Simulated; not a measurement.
# Neighbours in SiC, shell by shell

SiC, hexagonal, space group P6₃/mmc (No. 194), a = 2.852 Å and c = 4.733 Å. The picture shows the structure after relaxing cell and atoms with PBEsol.

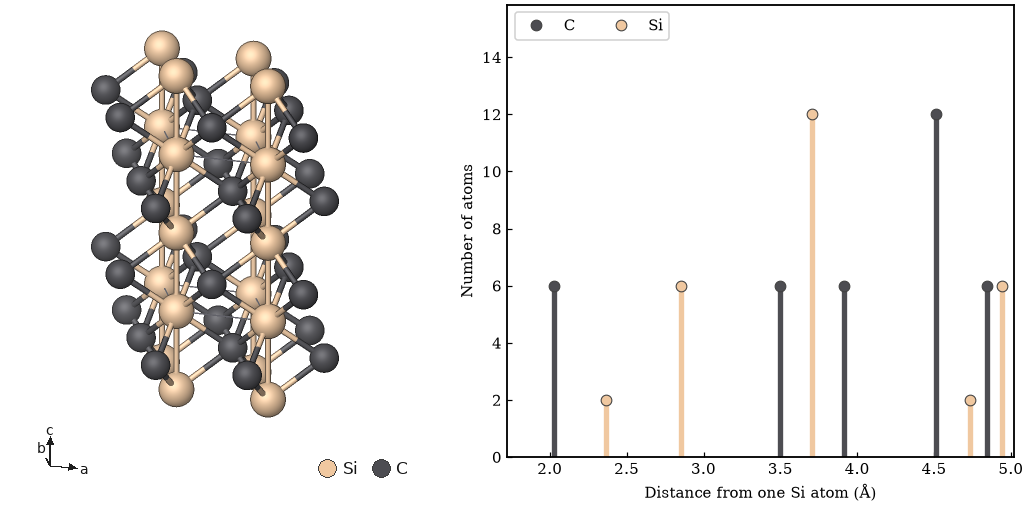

Counting outward from one Si, the atoms come in shells: 6 C at 2.03 Å, 2 Si at 2.37 Å, 6 Si at 2.85 Å and 6 C at 3.50 Å. These are the distances at which a pair distribution function of the crystal peaks. The nearest other Si atoms lie 2.37 Å away, 1.17 times as far as the first shell.

| distance (Å) | element | atoms |
| --- | --- | --- |
| 2.028 | C | 6 |
| 2.366 | Si | 2 |
| 2.852 | Si | 6 |
| 3.500 | C | 6 |
| 3.706 | Si | 12 |
| 3.913 | C | 6 |
| 4.515 | C | 12 |
| 4.733 | Si | 2 |
| 4.842 | C | 6 |
| 4.940 | Si | 6 |

The structure was constructed for the calculation and doesn't come from an experiment.

Measured cost: 4.5 s on 4 threads of Intel Xeon Platinum 8488C (Sapphire Rapids), shared host (cell relaxation, PBEsol, SiC, 4 atoms, k-mesh 15×15×8, cutoff 420 eV).
